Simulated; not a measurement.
Ga₂N₃: single-point calculation (part 1 of 2)

System: Ga₂N₃ (P4/mbm, 10 atoms in the cell).
Method: DFT PBE, scalar-relativistic, plane waves, PAW, spin-polarised.

The structure was made by swapping elements on the sites of another compound; it need not be a known phase. It belongs to a series of runs on one base structure; here: Th3Ga2 type (P4/mbm, No. 127). Figures and captions count atoms from 1; the log counts them from 0 in places.

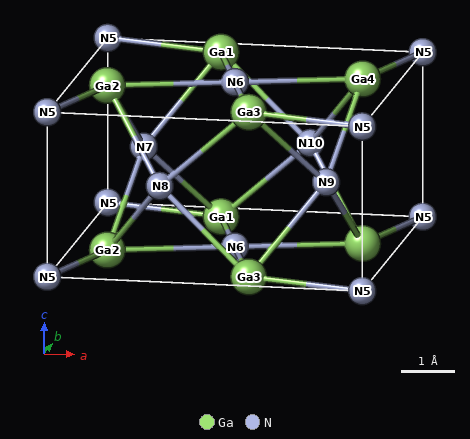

Figure 1. The structure (ball-and-stick view of the cell of the calculation, seen slightly off an axis; atoms are numbered from 1 in the order of the input).

## The input
```yaml
crystal:
  lattice:
    - [6.1119844031, 0.0, 0.0]
    - [0.0, 6.1119844031, 0.0]
    - [0.0, 0.0, 3.2271277648]
  atoms:
    - { symbol: Ga, position: [0.3827, 0.8827, 0.0] }
    - { symbol: Ga, position: [0.1173, 0.3827, 0.0] }
    - { symbol: Ga, position: [0.6173, 0.1173, 0.0] }
    - { symbol: Ga, position: [0.8827, 0.6173, 0.0] }
    - { symbol: "N", position: [0.0, 0.0, 0.0], spin: 1.0 }
    - { symbol: "N", position: [0.5, 0.5, 0.0], spin: 1.0 }
    - { symbol: "N", position: [0.1768, 0.6768, 0.5], spin: 1.0 }
    - { symbol: "N", position: [0.3232, 0.1768, 0.5], spin: 1.0 }
    - { symbol: "N", position: [0.8232, 0.3232, 0.5], spin: 1.0 }
    - { symbol: "N", position: [0.6768, 0.8232, 0.5], spin: 1.0 }
basis:
  ecutwfc: 420
kpoints:
  mp_grid: { grid: [4, 4, 6] }
hamiltonian:
  xc: pbe
scf:
  occupations: { method: gaussian, width: 0.1 }
  lower_state_search: "off"
output:
  forces: true
  stress: true
  eigenvalues: true
  populations: true
magnetization:
  spin_polarized: true
```

Command:
```bash
dft run input.yaml --threads 1 --pin off --max-ram 2560MiB --backend cpu --events-out ev --progress --plain --runs-dir out
```

## Output
```
Engine: dft, x86_64-unknown-linux-gnu
Pseudopotentials: kind: paw
Pseudopotential: Ga, paw, valence charge 13, recommended cutoff 420 eV (normal), Ga.paw
Pseudopotential: N, paw, valence charge 5, recommended cutoff 420 eV (normal), N.paw
Functional definition: PBE
  parameter kappa = 0.804
  parameter beta = 0.06672455060314922
  exchange = pbe_x(kappa = kappa, mu = beta*pi^2/3)
  correlation = pbe_c(beta = beta)
Crystal: 10 atoms, lattice volume = 120.554 Å³
Basis set: ecut = 420 eV, 2367 PW (Γ), exchange–correlation on 90×90×48 points (8 copies of the dense FFT grid, shifted against one another)
Bands: 54, of which v1, the nominal top of the filled ones, is band 41 counted from 1 (40 counted from 0)
Symmetry: 16 space group operations
Space group: P4/mbm (ITA 127), of the structure as read, at distance tolerance 4.9e-5 Å
Magnetic group: BNS 127.387 (UNI 1047), of the structure as read, at distance tolerance 4.9e-5 Å
k-points: 24 of 96
Non-local potential: Ga, projectors of the file, l = 0: 2, l = 1: 2, l = 2: 3, l = 3: 1
Non-local potential: N, projectors of the file, l = 0: 2, l = 1: 2, l = 2: 1
PAW form: soft (Blöchl's): semilocal exchange-correlation on the pseudo side does not see the compensation charge
PAW one-centre angular grid: Ga, 590 points (default); XC on 64 Gauss nodes
PAW one-centre angular grid: N, 110 points (default); XC on 64 Gauss nodes
Initial density: superposition of atomic densities (chi_scale 0.1, normalization cell, long waves kept (reshape's long-wave potential 0.09 eV rms))
Starting moments: Σ|m| = 6 μB on 6 of 10 sites
Initial wavefunctions: pseudopotential atomic-orbital guess
Functional: x = pbe(κ = 0.804, μ = 0.2195149727645171), c = pbe(β = 0.06672455060314922)
SCF iter   1: F=—  HF=-17417.167735 eV  |F-HF|=—  |Δ(HF+E_count)|=         —  Δρ=5.42e-2 (↑5.42e-2 ↓5.24e-2)  dr2=1.69e1  dr2_m=5.55e-1  M=3.177 μB ∫|m|=3.598 μB  β_m=0.30  ethr=3.10e-3  ⟨swp⟩=5.5  Hψ=8837  notcnv=0  defer=12
preconditioner: auto → Kerker (q_TF=auto, 2.559 Å⁻¹)  [metal: Δε(μ)=0.014 eV  Ē_g=14.918 eV  σ=0.100 eV  W_gap=0.08  n_scr=38 (ndim 8)  ℏωp=30.6 eV  f_vac=0.000  D(μ)=5.00/eV (n_scr^D=38)]
spin=Collinear: Kerker preconditioning applied to the charge; magnetization (m = ρ↑ − ρ↓) channel mixes plain (no charge-response kernel on spin).
SCF iter   2: F=—  HF=-17415.831261 eV  |F-HF|=—  |Δ(HF+E_count)|=    1.34e0  Δρ=3.08e-2 (↑3.08e-2 ↓2.63e-2)  dr2=2.54e0  dr2_m=1.86e-1  M=3.732 μB ∫|m|=4.183 μB  β_m=0.30  ethr=3.10e-3  ⟨swp⟩=2.2  Hψ=4102  notcnv=0  defer=248
SCF iter   3: F=—  HF=-17415.584862 eV  |F-HF|=—  |Δ(HF+E_count)|=   2.46e-1  Δρ=2.03e-2 (↑1.95e-2 ↓2.03e-2)  dr2=1.32e0  dr2_m=1.46e-1  M=3.430 μB ∫|m|=3.908 μB  β_m=0.30  ethr=3.10e-3  ⟨swp⟩=2.0  Hψ=2758  notcnv=0  defer=250
SCF iter   4: F=—  HF=-17415.260777 eV  |F-HF|=—  |Δ(HF+E_count)|=   3.24e-1  Δρ=9.77e-3 (↑9.56e-3 ↓9.77e-3)  dr2=9.62e-2  dr2_m=8.27e-2  M=3.587 μB ∫|m|=4.037 μB  β_m=0.30  ethr=1.61e-3  ⟨swp⟩=2.3  Hψ=4027  notcnv=0  defer=255
SCF iter   5: F=—  HF=-17415.282540 eV  |F-HF|=—  |Δ(HF+E_count)|=   2.18e-2  Δρ=7.62e-3 (↑7.62e-3 ↓7.13e-3)  dr2=3.14e-2  dr2_m=5.53e-2  M=3.494 μB ∫|m|=3.939 μB  β_m=0.30  ethr=1.17e-4  ⟨swp⟩=2.0  Hψ=5107  notcnv=0  defer=284
SCF iter   6: F=—  HF=-17415.301123 eV  |F-HF|=—  |Δ(HF+E_count)|=   1.86e-2  Δρ=6.44e-3 (↑6.44e-3 ↓5.65e-3)  dr2=1.16e-2  dr2_m=3.69e-2  M=3.496 μB ∫|m|=3.926 μB  β_m=0.30  ethr=3.83e-5  ⟨swp⟩=2.5  Hψ=4326  notcnv=0  defer=284
SCF iter   7: F=—  HF=-17415.314446 eV  |F-HF|=—  |Δ(HF+E_count)|=   1.33e-2  Δρ=4.84e-3 (↑4.69e-3 ↓4.84e-3)  dr2=2.43e-3  dr2_m=2.41e-2  M=3.473 μB ∫|m|=3.890 μB  β_m=0.30  ethr=1.42e-5  ⟨swp⟩=2.0  Hψ=4283  notcnv=0  defer=284
SCF iter   8: F=—  HF=-17415.324832 eV  |F-HF|=—  |Δ(HF+E_count)|=   1.04e-2  Δρ=4.24e-3 (↑3.81e-3 ↓4.24e-3)  dr2=1.08e-3  dr2_m=1.78e-2  M=3.464 μB ∫|m|=3.871 μB  β_m=0.30  ethr=2.96e-6  ⟨swp⟩=2.0  Hψ=4294  notcnv=0  defer=284
SCF iter   9: F=—  HF=-17415.332015 eV  |F-HF|=—  |Δ(HF+E_count)|=   7.18e-3  Δρ=3.47e-3 (↑3.44e-3 ↓3.47e-3)  dr2=2.19e-4  dr2_m=1.31e-2  M=3.468 μB ∫|m|=3.864 μB  β_m=0.30  ethr=1.32e-6  ⟨swp⟩=2.0  Hψ=3541  notcnv=0  defer=284
SCF iter  10: F=—  HF=-17415.337507 eV  |F-HF|=—  |Δ(HF+E_count)|=   5.49e-3  Δρ=3.06e-3 (↑3.06e-3 ↓2.94e-3)  dr2=3.30e-5  dr2_m=9.92e-3  M=3.470 μB ∫|m|=3.856 μB  β_m=0.30  ethr=2.67e-7  ⟨swp⟩=2.0  Hψ=4359  notcnv=0  defer=284
SCF iter  11: F=—  HF=-17415.341535 eV  |F-HF|=—  |Δ(HF+E_count)|=   4.03e-3  Δρ=2.75e-3 (↑2.75e-3 ↓2.59e-3)  dr2=5.92e-5  dr2_m=7.84e-3  M=3.475 μB ∫|m|=3.853 μB  β_m=0.30  ethr=4.02e-8  ⟨swp⟩=2.9  Hψ=4544  notcnv=0  defer=284
SCF iter  12: F=—  HF=-17415.344763 eV  |F-HF|=—  |Δ(HF+E_count)|=   3.23e-3  Δρ=2.54e-3 (↑2.54e-3 ↓2.28e-3)  dr2=1.03e-4  dr2_m=6.37e-3  M=3.483 μB ∫|m|=3.854 μB  β_m=0.30  ethr=4.02e-8  ⟨swp⟩=2.7  Hψ=4284  notcnv=0  defer=284
SCF iter  13: F=—  HF=-17415.347425 eV  |F-HF|=—  |Δ(HF+E_count)|=   2.66e-3  Δρ=2.51e-3 (↑2.51e-3 ↓2.02e-3)  dr2=4.08e-4  dr2_m=5.50e-3  M=3.494 μB ∫|m|=3.858 μB  β_m=0.30  ethr=4.02e-8  ⟨swp⟩=2.4  Hψ=4320  notcnv=0  defer=284
SCF iter  14: F=—  HF=-17415.349521 eV  |F-HF|=—  |Δ(HF+E_count)|=   2.10e-3  Δρ=2.18e-3 (↑2.18e-3 ↓1.88e-3)  dr2=1.53e-4  dr2_m=4.49e-3  M=3.505 μB ∫|m|=3.864 μB  β_m=0.30  ethr=4.02e-8  ⟨swp⟩=2.5  Hψ=4253  notcnv=0  defer=284
SCF iter  15: F=—  HF=-17415.351374 eV  |F-HF|=—  |Δ(HF+E_count)|=   1.85e-3  Δρ=2.04e-3 (↑2.04e-3 ↓1.73e-3)  dr2=1.95e-4  dr2_m=3.87e-3  M=3.518 μB ∫|m|=3.873 μB  β_m=0.30  ethr=4.02e-8  ⟨swp⟩=2.1  Hψ=4013  notcnv=0  defer=284
SCF iter  16: F=—  HF=-17415.352934 eV  |F-HF|=—  |Δ(HF+E_count)|=   1.56e-3  Δρ=1.88e-3 (↑1.88e-3 ↓1.62e-3)  dr2=1.48e-4  dr2_m=3.35e-3  M=3.533 μB ∫|m|=3.883 μB  β_m=0.30  ethr=4.02e-8  ⟨swp⟩=2.1  Hψ=3949  notcnv=0  defer=284
SCF iter  17: F=—  HF=-17415.354493 eV  |F-HF|=—  |Δ(HF+E_count)|=   1.56e-3  Δρ=2.25e-3 (↑2.25e-3 ↓1.52e-3)  dr2=1.19e-3  dr2_m=3.48e-3  M=3.549 μB ∫|m|=3.896 μB  β_m=0.30  ethr=4.02e-8  ⟨swp⟩=2.1  Hψ=3873  notcnv=0  defer=284
SCF iter  18: F=—  HF=-17415.355579 eV  |F-HF|=—  |Δ(HF+E_count)|=   1.09e-3  Δρ=1.87e-3 (↑1.87e-3 ↓1.45e-3)  dr2=5.09e-4  dr2_m=2.87e-3  M=3.564 μB ∫|m|=3.908 μB  β_m=0.30  ethr=4.02e-8  ⟨swp⟩=2.2  Hψ=3992  notcnv=0  defer=284
Mixer restart at iter 18: flushing history
spin-set hold released at iteration 18 (site moments' squared step at or under half its running peak, from the soft ceiling on): the magnetisation degrees of freedom join the quasi-Newton model from the next iteration; the mixer history was flushed
SCF iter  19: F=—  HF=-17415.356650 eV  |F-HF|=—  |Δ(HF+E_count)|=   1.07e-3  Δρ=1.81e-3 (↑1.81e-3 ↓1.28e-3)  dr2=2.64e-4  dr2_m=2.56e-3  M=3.583 μB ∫|m|=3.925 μB  β_m=0.50  ethr=4.02e-8  ⟨swp⟩=2.1  Hψ=3877  notcnv=0  defer=281
SCF iter  20: F=—  HF=-17415.359938 eV  |F-HF|=—  |Δ(HF+E_count)|=   3.29e-3  Δρ=1.48e-3 (↑1.06e-3 ↓1.48e-3)  dr2=1.87e-3  dr2_m=1.57e-3  M=3.637 μB ∫|m|=3.975 μB  β_m=0.16  ethr=4.02e-8  ⟨swp⟩=3.0  Hψ=4753  notcnv=0  defer=281
SCF iter  21: F=—  HF=-17415.361315 eV  |F-HF|=—  |Δ(HF+E_count)|=   1.38e-3  Δρ=1.05e-3 (↑1.05e-3 ↓9.48e-4)  dr2=1.29e-4  dr2_m=1.07e-3  M=3.680 μB ∫|m|=4.014 μB  β_m=0.84  ethr=4.02e-8  ⟨swp⟩=3.0  Hψ=4737  notcnv=0  defer=278
SCF iter  22: F=—  HF=-17415.363653 eV  |F-HF|=—  |Δ(HF+E_count)|=   2.34e-3  Δρ=4.17e-4 (↑3.57e-4 ↓4.17e-4)  dr2=7.62e-5  dr2_m=1.32e-4  M=3.798 μB ∫|m|=4.142 μB  β_m=0.90  ethr=4.02e-8  ⟨swp⟩=3.0  Hψ=5310  notcnv=0  defer=278
SCF iter  23: F=—  HF=-17415.363927 eV  |F-HF|=—  |Δ(HF+E_count)|=   2.74e-4  Δρ=2.47e-4 (↑2.47e-4 ↓1.56e-4)  dr2=8.06e-5  dr2_m=2.83e-5  M=3.845 μB ∫|m|=4.197 μB  β_m=0.75  ethr=4.02e-8  ⟨swp⟩=2.5  Hψ=4652  notcnv=0  defer=278
SCF iter  24: F=—  HF=-17415.363901 eV  |F-HF|=—  |Δ(HF+E_count)|=   2.63e-5  Δρ=1.03e-4 (↑1.01e-4 ↓1.03e-4)  dr2=1.19e-5  dr2_m=8.44e-6  M=3.855 μB ∫|m|=4.210 μB  β_m=0.87  ethr=4.02e-8  ⟨swp⟩=2.0  Hψ=4331  notcnv=0  defer=278
SCF iter  25: F=—  HF=-17415.363894 eV  |F-HF|=—  |Δ(HF+E_count)|=   7.29e-6  Δρ=6.79e-5 (↑4.48e-5 ↓6.79e-5)  dr2=7.24e-6  dr2_m=2.62e-6  M=3.870 μB ∫|m|=4.226 μB  β_m=0.89  ethr=1.45e-8  ⟨swp⟩=2.0  Hψ=4325  notcnv=0  defer=278
SCF iter  26: F=—  HF=-17415.363897 eV  |F-HF|=—  |Δ(HF+E_count)|=   3.11e-6  Δρ=2.91e-5 (↑2.91e-5 ↓2.47e-5)  dr2=1.46e-6  dr2_m=6.34e-7  M=3.867 μB ∫|m|=4.223 μB  β_m=0.94  ethr=8.83e-9  ⟨swp⟩=2.0  Hψ=4253  notcnv=0  defer=278
SCF iter  27: F=—  HF=-17415.363898 eV  |F-HF|=—  |Δ(HF+E_count)|=   7.22e-7  Δρ=1.54e-5 (↑1.54e-5 ↓9.84e-6)  dr2=1.55e-7  dr2_m=1.52e-7  M=3.870 μB ∫|m|=4.226 μB  β_m=0.97  ethr=1.78e-9  ⟨swp⟩=2.0  Hψ=3481  notcnv=0  defer=278
iter 28 did not close the SCF: its close was put off for a magnetic moment that had not settled (scf_convergence_deferred on its scf_iter line)
SCF iter  28: F=-17415.363898 eV  HF=-17415.363898 eV  |F-HF|=4.27e-9  |Δ(HF+E_count)|=   1.50e-7  Δρ=4.36e-6 (↑3.88e-6 ↓4.36e-6)  dr2=4.47e-9  dr2_m=1.79e-8  M=3.871 μB ∫|m|=4.228 μB  β_m=0.99  ethr=1.22e-10  ⟨swp⟩=9.9  Hψ=10392  notcnv=0
SCF iter  29: F=-17415.363898 eV  HF=-17415.363898 eV  |F-HF|=2.51e-9  |Δ(HF+E_count)|=   2.17e-8  Δρ=2.14e-6 (↑2.14e-6 ↓1.80e-6)  dr2=3.41e-10  dr2_m=4.19e-9  M=3.870 μB ∫|m|=4.227 μB  ethr=5.45e-12  ⟨swp⟩=1.4  Hψ=7815  notcnv=0
SCF 1 converged in 29 iterations: F = -17415.363898 eV  dr2 = 3.41e-10
  greatest PAW one-centre occupation: 0.996 electrons in one spin orbital (limit 2), on the Ga atom at site 3 (counted from 0), in its partial waves of l = 2
```

The PBE single point behind this (10 atoms in its input) took 46 s of wall time on one thread of Intel Xeon Platinum 8488C (Sapphire Rapids), with a peak memory of 0.58 GiB. The host was shared with other jobs. The program was a development build.
